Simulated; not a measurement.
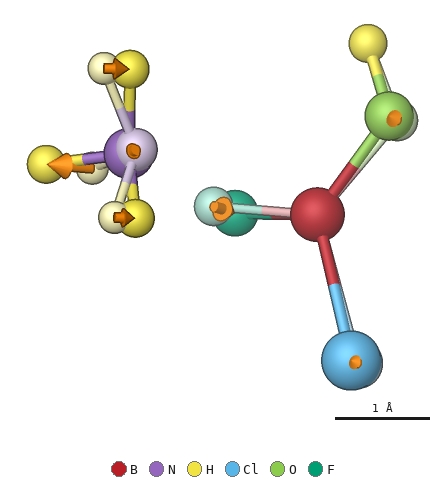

This is a relaxation of BNH$_{4}$OClF. The starting structure is drawn faded, the final one solid; orange arrows show the displacements, at their true length. The two geometries are superimposed by the best rigid fit.

Style: ball-and-stick. Shown from a free direction.

The run was meant to prepare an end point of a later path (reaction) calculation, from a guessed geometry; whether the relaxed structure still is that end point isn't judged here.

Method: RHF/def2-SVPD.

Input file:
```yaml
crystal:
  periodic: [false, false, false]
  atoms:
    - { symbol: B, position_ang: [0.077363, -0.540693, -0.522753] }
    - { symbol: "N", position_ang: [0.007002, -0.081572, 2.187908] }
    - { symbol: H, position_ang: [-0.722998, -0.030167, 2.873053] }
    - { symbol: H, position_ang: [0.808503, 0.408722, 2.53898] }
    - { symbol: Cl, position_ang: [1.543137, 0.371958, -0.919388] }
    - { symbol: O, position_ang: [-1.114413, -0.095351, -0.915778] }
    - { symbol: H, position_ang: [-1.845075, -0.634782, -0.658418] }
    - { symbol: F, position_ang: [0.223542, -1.735401, 0.027928] }
    - { symbol: H, position_ang: [0.26274, -1.065514, 2.050669] }
basis:
  gaussian: { orbitals: def2-SVPD }
hamiltonian:
  xc: hf
relax:
  f_tol: 0.03
  max_steps: 50
output:
  orbitals: {}
```

Command:
```bash
dft run input.yaml --threads 4 --pin off --max-ram 5120MiB --backend cpu --events-out ev --progress --plain --runs-dir out
```

Question: Which element moves most?

Answer: Hydrogen: up to 0.58 Å, against 0.38 Å for fluorine.

Question: What did the optimiser do to the structure, and how much energy did it gain?

Answer: After 10 accepted moves (11 points after the start) the energy has fallen by 11.9 kJ/mol. Largest force component: 1.1 eV/Å at the start, 0.011 eV/Å at the end. The line search rejected the trial step at point 2 of the run, counted from 0. H9 moves most after the best rigid fit: 0.58 Å. Largest moves by element: H 0.58 Å, F 0.38 Å, O 0.18 Å, N 0.16 Å, Cl 0.12 Å, B 0.02 Å. Among the contacts that change: N2–H9 1.026 → 1.004 Å, B1–Cl5 1.772 → 1.781 Å. The run took 17 s on 4 threads of Intel(R) Xeon(R) Platinum 8488C (Sapphire Rapids) (shared host), peak memory 0.4 GiB.

Limits of the set-up: Hartree-Fock leaves out electron correlation.
